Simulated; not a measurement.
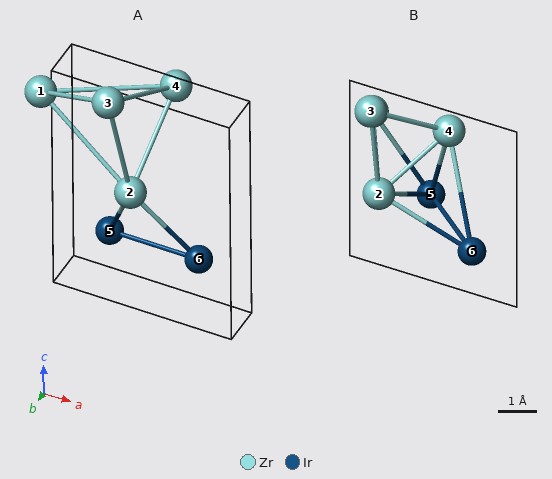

Two geometries of a crystal of Zr₂Ir (built on the cubic Laves (C15)_227 type) (coarse preliminary run), drawn at one scale. One is the start of a relaxation, the other its converged end. The picture is a ball-and-stick view of the cell of the calculation, reduced to other axes, seen along the b axis. Lengths and directions refer to the drawn axes.

Theory: DFT PBE, scalar-relativistic, plane waves, PAW. Set-up: plane-wave cutoff 420 eV; k-point mesh 6 × 6 × 6; occupations gaussian; smearing width 0.1 eV; no spin polarisation; cell and atoms relaxed; force threshold 0.015 eV/Å; at most 120 steps.

Which of the two is the end point?

Answer. Structure A is the relaxed one. Over 18 accepted moves (20 points after the start) the energy falls by 1200 meV per atom. Largest force component: 4.9 eV/Å at the start, 0.0025 eV/Å at the end. Pressure: 7.85 GPa at the start and −0.01 GPa at the end. The SCF was repeated twice at an unchanged geometry on a basis and grid sized afresh for the cell, which shifted the energy by 7.2 meV per atom at most. Zr1 moves most relative to the cell: 1.32 Å roughly along [−1 −1 0]. Largest moves by element: Zr 1.32 Å, Ir 1.05 Å. The drawn cell changes as follows: a 5.329 → 5.746 Å (+7.8 %), b 5.342 → 5.436 Å (+1.8 %), c 5.355 → 6.520 Å (+21.8 %), α 118.7° → 126.8°, γ 118.2° → 121.9°; the volume changes by +8.7 %. Some distances before and after: Zr1–Zr2 5.932 → 3.426 Å, Zr3–Zr4 5.913 → 3.427 Å, Zr4–Ir5 5.015 → 2.816 Å, Zr1–Ir6 4.854 → 2.816 Å. New bonds form: Zr1–Ir6 (4.85 → 2.82 Å), Zr1–Zr3 (4.74 → 3.22 Å), Zr1–Zr4 (4.54 → 3.42 Å), Zr1–Zr4 (4.68 → 3.42 Å). Bonds break: Zr1–Ir5 (3.06 → 4.74 Å), Zr4–Ir5 (2.91 → 4.74 Å). Within 0.06 Å the space group is P1 at the start and I4/mcm at the end; at a tighter tolerance small leftover displacements or strains of the cell lower it.

Run time: the PBE cell relaxation behind this (6 atoms in its input) took 10 min of wall time on one thread of Intel Xeon 6975P-C (Granite Rapids), with a peak memory of 0.79 GiB. The command was `dft run input.yaml --threads 1 --pin off --max-ram 2560MiB --backend cpu --events-out ev --progress --plain --runs-dir out`. The host was shared, so the time is rough. The program was a development build.
